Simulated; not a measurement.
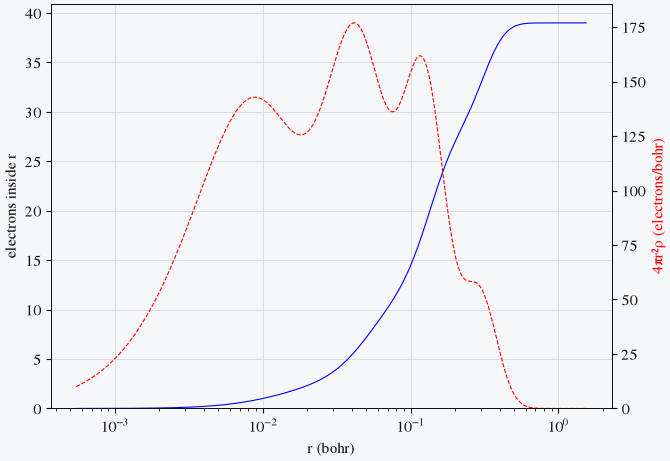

The uranium ion U⁵³⁺; electrons: [Kr] 4d3 (4d3/2: 3). Theory: Dirac Kohn-Sham, LDA (Slater exchange, Perdew-Wang correlation), spin-unpolarised, spherical densities, finite nucleus (computed with the in-house radial solver).

```
Z 92
configuration [Kr] 4d3 5s0 5p0
relativity Dirac
functional lda,pw
spin unpolarised
j_filling energy
nucleus finite rms 5.8571 fm
c 137.035999084
```

The run was one of a batch (task.json lists them), launched with:
```bash
python run_ks.py task.json out
```

The plot shows the number of electrons inside radius r (solid) and the radial density 4πr²ρ (dashed).

### Read the plot.

The count levels off at 39 electrons. Half of them lie within 0.132 bohr, 90 % within 0.343 bohr and 99 % within 0.499 bohr. The radial density has minima at 0.0180 and 0.0755 bohr, where the count stands at 2.1 and 10.9; these part the shells that the density resolves.

Time and hardware: the run behind this took 0.14 s of wall time on one thread of Arm Neoverse N1. The host was shared with other jobs.
